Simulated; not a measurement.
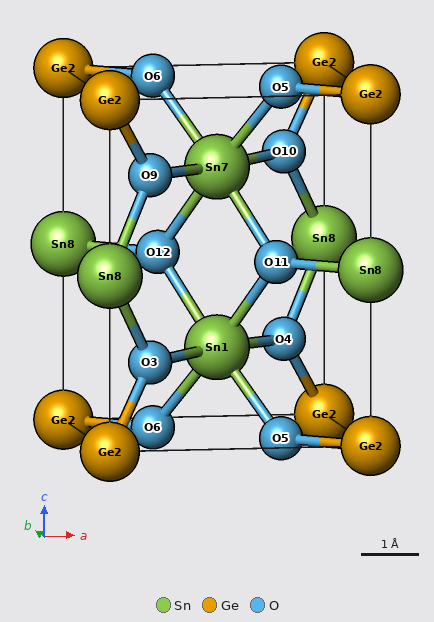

*The structure (ball-and-stick view of the cell of the calculation, seen slightly off an axis; atoms are numbered from 1 in the order of the input). An atom can appear more than once, as a periodic image.*

Near neighbours in the periodic cell (some may lie outside the picture): Sn has 6 O at 2.02 to 2.08 Å; Ge has 6 O at 1.92 Å; O has 1 Ge at 1.92 Å and 2 Sn at 2.05 to 2.08 Å; O has 3 Sn at 2.02 to 2.05 Å.

## Dielectric-response calculation of Sn3GeO8

- system: Sn3GeO8 (12 atoms in the cell)
- method: DFT, r2SCAN, plane waves, PAW, no spin polarisation

The structure was built on a prototype by a generator; it need not be a known phase. The geometry comes from this level: r2SCAN. Figures and captions count atoms from 1; the log counts them from 0 in places.

## Log
```
Engine: dft, x86_64-unknown-linux-gnu
Pseudopotentials: kind: paw
Pseudopotential: Sn, paw, valence charge 14, recommended cutoff 500 eV (meta_gga), Sn.paw
Pseudopotential: Ge, paw, valence charge 14, recommended cutoff 500 eV (meta_gga), Ge.paw
Pseudopotential: O, paw, valence charge 6, recommended cutoff 500 eV (meta_gga), O.paw
Functional definition: r2SCAN
  parameter k0 = 0.174
  parameter k1 = 0.065
  parameter a1 = 4.9479
  exchange = r2scan_x(k0 = k0, k1 = k1, a1 = a1)
  correlation = r2scan_c
Crystal: 12 atoms, lattice volume = 136.280 Å³
Basis set: ecut = 500 eV, 3443 PW (Γ), exchange–correlation on 144×144×192 points (64 copies of the dense FFT grid, shifted against one another)
Bands: 64, of which v1, the nominal top of the filled ones, is band 52 counted from 1 (51 counted from 0)
Symmetry: 8 space group operations
k-points: 36 of 64 (irreducible under 1 space group operation, time reversal used)
Non-local potential: Sn, projectors of the file, l = 0: 2, l = 1: 2, l = 2: 2, l = 3: 2
Non-local potential: Ge, projectors of the file, l = 0: 2, l = 1: 2, l = 2: 3, l = 3: 1
Non-local potential: O, projectors of the file, l = 0: 2, l = 1: 2, l = 2: 1
PAW form: soft (Blöchl's): semilocal exchange-correlation on the pseudo side does not see the compensation charge
PAW frozen core: Sn, regenerated for the run's functional (the file was generated under x = pbe(κ = 0.804, μ = 0.2195149727645171), c = pbe(β = 0.06672455060314922))
PAW frozen core: Ge, regenerated for the run's functional (the file was generated under x = pbe(κ = 0.804, μ = 0.2195149727645171), c = pbe(β = 0.06672455060314922))
PAW frozen core: O, regenerated for the run's functional (the file was generated under x = pbe(κ = 0.804, μ = 0.2195149727645171), c = pbe(β = 0.06672455060314922))
PAW one-centre angular grid: Sn, 590 points (default); XC on 249 of its mesh's 2787 points in the sphere
PAW one-centre angular grid: Ge, 590 points (default); XC on 160 Gauss nodes
PAW one-centre angular grid: O, 302 points (default); XC on 160 Gauss nodes
Initial density: superposition of atomic densities (neutral atoms: chi_scale 0, normalization atom), corrected by the library's trained network
Initial wavefunctions: pseudopotential atomic-orbital guess
Functional: x = r2scan, c = r2scan; τ floored in thin density (d = 2e-4 eV/Å³)
SCF iter   1: F=—  HF=-26968.388382 eV  |F-HF|=—  |Δ(HF+E_count)|=         —  Δρ=1.07e-2  dr2=1.07e-1  dr2_τ=5.60e-1  ethr=1.77e-3  ⟨swp⟩=4.3  Hψ=8551  notcnv=0  defer=345
preconditioner: auto → Resta (q_TF=auto, 2.608 Å⁻¹)  ε∞=3.3  [insulator: Δε(μ)=1.785 eV  Ē_g=21.498 eV  n_scr=36 (ndim 8)  ℏωp=32.4 eV  f_vac=0.024  ε∞_Penn≈3.3]
SCF iter   2: F=—  HF=-26968.610613 eV  |F-HF|=—  |Δ(HF+E_count)|=   2.22e-1  Δρ=6.31e-3  dr2=3.15e-2  dr2_τ=1.72e-3  ethr=1.03e-4  ⟨swp⟩=2.2  Hψ=4624  notcnv=0  defer=354
SCF iter   3: F=—  HF=-26968.609406 eV  |F-HF|=—  |Δ(HF+E_count)|=   1.21e-3  Δρ=1.13e-3  dr2=8.80e-4  dr2_τ=1.09e-4  ethr=3.03e-5  ⟨swp⟩=2.0  Hψ=3952  notcnv=0  defer=360
SCF iter   4: F=—  HF=-26968.609185 eV  |F-HF|=—  |Δ(HF+E_count)|=   2.22e-4  Δρ=3.44e-4  dr2=1.43e-4  dr2_τ=2.96e-5  ethr=8.46e-7  ⟨swp⟩=2.0  Hψ=4023  notcnv=0  defer=360
SCF iter   5: F=—  HF=-26968.608873 eV  |F-HF|=—  |Δ(HF+E_count)|=   3.11e-4  Δρ=1.25e-4  dr2=1.65e-5  dr2_τ=1.28e-6  ethr=1.38e-7  ⟨swp⟩=2.0  Hψ=3864  notcnv=0  defer=273
SCF iter   6: F=—  HF=-26968.609426 eV  |F-HF|=—  |Δ(HF+E_count)|=   5.52e-4  Δρ=4.02e-5  dr2=1.76e-6  dr2_τ=2.28e-7  ethr=1.59e-8  ⟨swp⟩=2.0  Hψ=3879  notcnv=0  defer=231
SCF iter   7: F=—  HF=-26968.609425 eV  |F-HF|=—  |Δ(HF+E_count)|=   2.89e-7  Δρ=1.32e-5  dr2=1.82e-7  dr2_τ=2.76e-8  ethr=1.69e-9  ⟨swp⟩=2.0  Hψ=3160  notcnv=0  defer=232
SCF iter   8: F=—  HF=-26968.609425 eV  |F-HF|=—  |Δ(HF+E_count)|=   2.61e-8  Δρ=4.66e-6  dr2=3.04e-8  dr2_τ=2.02e-9  ethr=1.75e-10  ⟨swp⟩=2.0  Hψ=3888  notcnv=0  defer=231
SCF iter   9: F=—  HF=-26968.609425 eV  |F-HF|=—  |Δ(HF+E_count)|=   2.77e-9  Δρ=1.65e-6  dr2=2.99e-9  dr2_τ=4.31e-10  ethr=2.92e-11  ⟨swp⟩=2.0  Hψ=3184  notcnv=0  defer=231
SCF iter  10: F=—  HF=-26968.609425 eV  |F-HF|=—  |Δ(HF+E_count)|=  4.51e-10  Δρ=5.25e-7  dr2=2.98e-10  dr2_τ=6.09e-11  ethr=2.87e-12  ⟨swp⟩=2.0  Hψ=3143  notcnv=0  defer=231
SCF iter  11: F=-26968.609425 eV  HF=-26968.609425 eV  |F-HF|=0.00e0  |Δ(HF+E_count)|=  2.91e-11  Δρ=1.22e-7  dr2=1.69e-11  dr2_τ=2.52e-12  ethr=1.00e-12  ⟨swp⟩=12.6  Hψ=9346  notcnv=0
SCF 1 converged in 11 iterations: F = -26968.609425 eV  dr2 = 1.69e-11
  greatest PAW one-centre occupation: 0.999 electrons in one spin orbital (limit 2), on the Ge atom at site 1 (counted from 0), in its partial waves of l = 2
the response reads at least the filled bands of the reference SCF and the lowest empty band at each k-point, and that SCF's band table does not vouch for those bands. The notice of the band table in this run's record says why
NSCF: frozen V_eff on 1 k-points
NSCF: frozen V_eff on 1 k-points
DFPT response loops at Γ: preconditioner auto → Resta (q_TF=auto, 2.608 Å⁻¹)  ε∞=5.9 (no band partly filled); β = 1.00, the filter's whole step (`scf.mixing.beta` (0.50) is not read by the response loops at its default; to damp them type it under 1.00, their step now; it binds the ground state too); Broyden in place of MSR1
── the response to a field inside a basis, on 6×6×6 k-points: an SCF that follows is theirs, and a resumed run solves both again ──
Bands: 53, of which v1, the nominal top of the filled ones, is band 52 counted from 1 (51 counted from 0)
k-points: 36 of 216
Initial density: handed on by an earlier stage of this run
Initial wavefunctions: pseudopotential atomic-orbital guess (no wavefunctions were taken with the density)
Eigensolver: Dense (36 Hₖ)
SCF iter   1: F=—  HF=-26968.312229 eV  |F-HF|=—  |Δ(HF+E_count)|=         —  Δρ=6.43e-4  dr2=1.11e-4  dr2_τ=1.45e-4  ethr=1.00e-1
preconditioner: auto → Resta (q_TF=auto, 2.608 Å⁻¹)  ε∞=4.6  [insulator: Δε(μ)=2.284 eV  Ē_g=17.143 eV  n_scr=36 (ndim 8)  ℏωp=32.4 eV  f_vac=0.025  ε∞_Penn≈4.6]
SCF iter   2: F=—  HF=-26968.312386 eV  |F-HF|=—  |Δ(HF+E_count)|=   1.57e-4  Δρ=3.52e-4  dr2=3.22e-5  dr2_τ=2.39e-5  ethr=1.07e-7
SCF iter   3: F=—  HF=-26968.312442 eV  |F-HF|=—  |Δ(HF+E_count)|=   5.61e-5  Δρ=4.40e-5  dr2=1.47e-6  dr2_τ=2.58e-7  ethr=3.10e-8
SCF iter   4: F=—  HF=-26968.312441 eV  |F-HF|=—  |Δ(HF+E_count)|=   5.89e-7  Δρ=1.50e-5  dr2=1.63e-7  dr2_τ=2.73e-8  ethr=1.42e-9
SCF iter   5: F=-26968.312441 eV  HF=-26968.312441 eV  |F-HF|=1.30e-9  |Δ(HF+E_count)|=   2.50e-7  Δρ=4.37e-6  dr2=1.80e-8  dr2_τ=1.90e-9  ethr=1.57e-10
SCF 1 converged in 5 iterations: F = -26968.312441 eV  dr2 = 1.80e-8
DFPT response loops at Γ: preconditioner auto → Resta (q_TF=auto, 2.608 Å⁻¹)  ε∞=5.1 (no band partly filled); β = 1.00, the filter's whole step (`scf.mixing.beta` (0.50) is not read by the response loops at its default; to damp them type it under 1.00, their step now; it binds the ground state too); Broyden in place of MSR1
SCF converged after 11 iterations
Free energy (F): -26968.609425 eV
Harris-Foulkes:  -26968.609425 eV  (|F-HF|=0.00e0)
Internal energy: -26968.609425 eV  (E = F + TS)
E sigma→0 (E₀):  -26968.609425 eV
Fermi energy:    9.222464 eV
--- Per-component energies (eV) ---
  E_band       = -360.080225
  E_kinetic    = 2096.730379
  E_local      = -7146.941269  (includes V_loc(G=0)·N_el)
  E_nonlocal   = 720.258298
  E_hartree    = 3448.435931
  E_xc         = -1769.035025
  E_vxc        = -1212.267706  (∫ρ·V_xc dr)
  E_paw        = -15842.709694  (= ΣΔE_a)
  E_vpaw       = -1790.641836  (= ΣTr[D̂ρ^β])
  E_aug_tail   = 0.008176  (compensation charges beyond the density's cutoff)
  E_vtau       = 75.901885  (kinetic-family band-sum trace: ∫τ·v_τ [+ j·A + Jᵃ·Aᵃ] dr)
  E_ewald      = -8476.220887
  E_core_change = 0.864666  (= ΣΔE_core)
  E_smearing   = -0.000000  (= −TS)
  E_closure    = 0.000000  (closes the sum)
  Σ components = -26968.609425   (vs F -26968.609425, Δ=0.00e0)
--- Band table (eV; the first three rows and the last of 36) ---
  k-point 0: bands = ["-15.3509", "-15.3474", "-15.1239", "-15.1001", "-15.0948", "-12.6593", "-12.5873", "-11.9795", "-11.8984", "-11.8923", "-11.6605", "-11.5340", "-11.5125", "-11.4360", "-11.4281", "-11.3462", "-11.3298", "-11.3173", "-11.3044", "-11.2869", "-10.9582", "-9.3111", "-9.2265", "-9.1223", "-8.9767", "-7.7343", "-7.4588", "-7.3081", "0.2832", "1.4595", "1.9297", "4.4112", "4.4849", "4.6747", "5.0712", "5.1015", "5.1148", "5.2007", "5.6876", "6.1499", "6.5134", "6.9677", "7.1482", "7.1638", "7.5048", "7.5998", "7.6342", "7.8140", "8.0085", "8.4120", "8.5016", "9.2225", "10.9617", "15.5338", "15.8843", "16.0692", "16.2975", "16.7121", "19.3091", "20.2207", "20.5873", "20.9481", "21.0428", "21.0669"]
  k-point 1: bands = ["-15.3489", "-15.3445", "-15.1228", "-15.1001", "-15.0947", "-12.6197", "-12.4749", "-12.0083", "-12.0046", "-11.7546", "-11.7421", "-11.6414", "-11.4977", "-11.4352", "-11.4114", "-11.3535", "-11.3380", "-11.3307", "-11.3223", "-11.3172", "-10.9111", "-10.0204", "-8.9081", "-8.7989", "-8.4076", "-7.9064", "-7.6851", "-7.4158", "0.1658", "1.1794", "2.8111", "4.5829", "4.6124", "4.6972", "4.9361", "5.0598", "5.4096", "5.7037", "5.7989", "5.8819", "6.1543", "6.1961", "6.6713", "6.9195", "7.1823", "7.2530", "7.7896", "8.0170", "8.0472", "8.4721", "8.5151", "9.0965", "11.9296", "14.9285", "16.1804", "16.5573", "16.8615", "17.3820", "18.8945", "19.4367", "20.0522", "20.3904", "21.1858", "21.5940"]
  k-point 2: bands = ["-15.3469", "-15.3416", "-15.1218", "-15.1001", "-15.0946", "-12.5753", "-12.1766", "-12.1486", "-12.0636", "-12.0361", "-11.6501", "-11.5515", "-11.4635", "-11.4559", "-11.4344", "-11.3804", "-11.3559", "-11.3545", "-11.3315", "-11.3171", "-10.7942", "-10.4725", "-8.4783", "-8.3252", "-8.2221", "-8.1931", "-7.8736", "-7.6865", "0.0598", "1.1051", "4.2406", "4.2961", "4.4178", "4.7617", "4.9964", "5.1082", "5.4636", "5.6994", "6.0457", "6.0952", "6.1110", "6.1768", "6.2447", "6.2686", "6.4380", "6.4754", "7.9388", "8.2430", "8.4257", "8.4300", "8.5074", "8.8684", "13.4991", "13.6373", "16.5498", "17.1304", "17.5715", "18.5793", "18.8589", "18.9177", "19.0428", "19.0474", "21.4615", "21.9338"]
  k-point 35: bands = ["-15.3498", "-15.3432", "-15.1222", "-15.0987", "-15.0950", "-12.3941", "-12.2485", "-12.1941", "-12.1924", "-12.1661", "-12.0507", "-11.4993", "-11.4629", "-11.4249", "-11.4155", "-11.3833", "-11.3582", "-11.3564", "-11.3231", "-11.3195", "-9.3773", "-9.1995", "-8.9772", "-8.8586", "-8.5917", "-8.4249", "-8.3300", "-8.3010", "1.4164", "1.8652", "2.0288", "2.3924", "4.8681", "4.9182", "5.0203", "5.1152", "5.2054", "5.7631", "5.8809", "5.9747", "6.2033", "6.2777", "6.3702", "6.8069", "7.9033", "7.9136", "7.9947", "8.2165", "8.3478", "8.3907", "8.4192", "8.4365", "14.6646", "14.8274", "14.9769", "15.2112", "18.3264", "18.5020", "19.2458", "19.4976", "20.4400", "20.7700", "20.8632", "20.9258"]
--- Dielectric response (ions clamped): 3 representative field directions + reference, inside a basis on a mesh of 216 k-points (Σ response iterations 18) ---
  ε∞ (high-frequency dielectric tensor):
        4.024236     0.000000     0.000000
        0.000000     4.036234    -0.000000
        0.000000    -0.000000     4.371032
  Born effective charges Z* (e; rows j = field, columns β = displacement):
    site 0:
         4.57111    0.00000    0.00000
         0.00000    3.77070   -0.00000
         0.00000   -0.00000    4.43830
    site 1:
         3.65220    0.00000    0.00000
         0.00000    4.82081   -0.00000
         0.00000   -0.00000    4.54534
    site 2:
        -2.74780   -0.00000   -0.12065
        -0.00000   -1.36591   -0.00000
        -0.08906    0.00000   -2.32136
    site 3:
        -2.74780   -0.00000    0.12065
        -0.00000   -1.36591   -0.00000
         0.08906    0.00000   -2.32136
    site 4:
        -1.31255   -0.00000    0.00000
        -0.00000   -2.95789    0.00000
        -0.00000    0.00000   -2.10834
    site 5:
        -1.31255   -0.00000    0.00000
        -0.00000   -2.95789    0.00000
        -0.00000    0.00000   -2.10834
    site 6:
         4.57111    0.00000    0.00000
         0.00000    3.77070   -0.00000
         0.00000   -0.00000    4.43830
    site 7:
         3.58848    0.00000    0.00000
         0.00000    4.52262   -0.00000
         0.00000   -0.00000    4.66645
    site 8:
        -2.74780   -0.00000    0.12065
        -0.00000   -1.36591   -0.00000
         0.08906    0.00000   -2.32136
    site 9:
        -2.74780   -0.00000   -0.12065
        -0.00000   -1.36591   -0.00000
        -0.08906    0.00000   -2.32136
    site 10:
        -1.38331   -0.00000   -0.00000
         0.00000   -2.75270    0.00000
        -0.00000    0.00000   -2.29315
    site 11:
        -1.38331   -0.00000   -0.00000
         0.00000   -2.75270    0.00000
        -0.00000    0.00000   -2.29315
  Z* charge neutrality: 1.550e-2 e pre-enforcement
  solved inside a basis spanned on kpoints, on 6×6×6 k-points, its susceptibility summed on 8×8×6: ε∞ is read to err by 2.3e-2, Z* by 3.7e-2 e (field_mesh: kpoints solves on kpoints); Z* is corrected for what the basis lacks
```

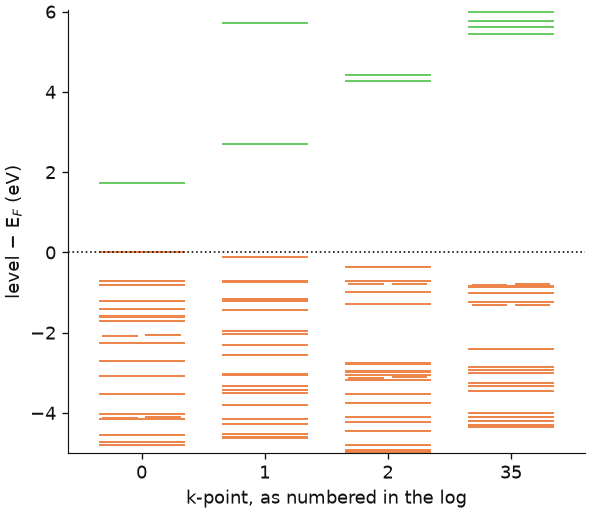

*Kohn–Sham levels near the Fermi level (dotted) at the few k-points that the log prints; levels within 0.02 eV of each other stand side by side.*

Among these points the highest filled and lowest empty levels are 1.74 eV apart, which is the gap on the mesh.

This output came from the following input.

## Input
```yaml
crystal:
  lattice:
    - [3.310479475, -3.2962058353, 0.0]
    - [3.310479475, 3.2962058353, 0.0]
    - [0.0, 0.0, 6.2444748998]
  atoms:
    - { symbol: Sn, position: [0.5, 0.5, 0.2432853054] }
    - { symbol: Ge, position: [0.0, 0.0, 0.0] }
    - { symbol: O, position: [0.1878684595, 0.1878684595, 0.2336127806] }
    - { symbol: O, position: [0.8121315405, 0.8121315405, 0.2336127806] }
    - { symbol: O, position: [0.7086626188, 0.2913373812, 0.0] }
    - { symbol: O, position: [0.2913373812, 0.7086626188, 0.0] }
    - { symbol: Sn, position: [0.5, 0.5, 0.7567146946] }
    - { symbol: Sn, position: [0.0, 0.0, 0.5] }
    - { symbol: O, position: [0.1878684595, 0.1878684595, 0.7663872194] }
    - { symbol: O, position: [0.8121315405, 0.8121315405, 0.7663872194] }
    - { symbol: O, position: [0.6928665634, 0.3071334366, 0.5] }
    - { symbol: O, position: [0.3071334366, 0.6928665634, 0.5] }
kpoints:
  mp_grid: { grid: [4, 4, 4] }
hamiltonian:
  xc: r2scan
scf:
  occupations: { method: fixed }
dielectric: {}
```

## Key numbers

| quantity | value |
| --- | --- |
| outcome | converged |
| space group (tolerance 0.01 Å) | Cmmm (65) |
| electrons treated | 104 |
| free energy | −26968.6094 eV |
| Fermi energy | 9.222 eV |
| gap on the k-point mesh | 1.74 eV |
| ε∞ (xx, yy, zz) | 4.02, 4.04, 4.37 |
| Born charges (mean of the diagonal) | Ge2 (4.34 e); all 3 Sn atoms (4.26 e); O3, O4, O9, O10, O11, O12 (−2.15 e); O5, O6 (−2.13 e) |
| hardware | 1 × NVIDIA H100 80GB HBM3, 2 threads of AMD EPYC (Zen 3), 1656 GiB of memory available, shared host |
| wall time | 2.4 min (CPU time 3.8 min) |
| peak memory | 3.4 GiB |
